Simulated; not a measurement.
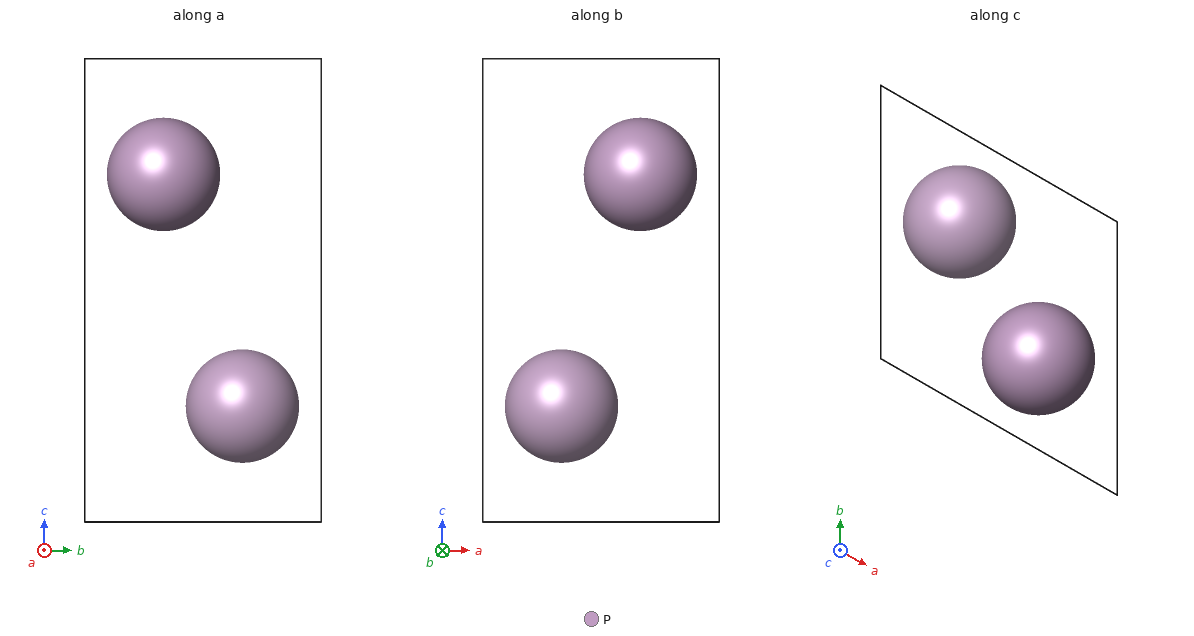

Spheres-only model, viewed along the a axis, along the b axis and along the c axis. The parallelepiped is the conventional unit cell.

Lattice parameters: a = 2.750 Å, b = 2.750 Å, c = 4.663 Å, α = 90.00°, β = 90.00°, γ = 120.00°.

Question: Record the structure as a table of Wyckoff sites.

Answer: Space group P6_3/mmc (No. 194).
```csv
atom,site,x,y,z
P,2c,0.3333,0.6667,0.2500
```

Origin of the cell: a structure type filled with this element by a generator (whether the element takes this form wasn't checked). The cell was then strained or its atoms displaced on purpose. It was run through an electronic-structure code as a DFT input.

At this level of theory the cell isn't at rest (stretched, at -4 GPa), so its distances can differ from those at equilibrium, the more so the softer the solid.

Run time: the run behind this (2 atoms in its input) took 3.8 s (wall time) on one thread (processor not recorded). The program was a development build.
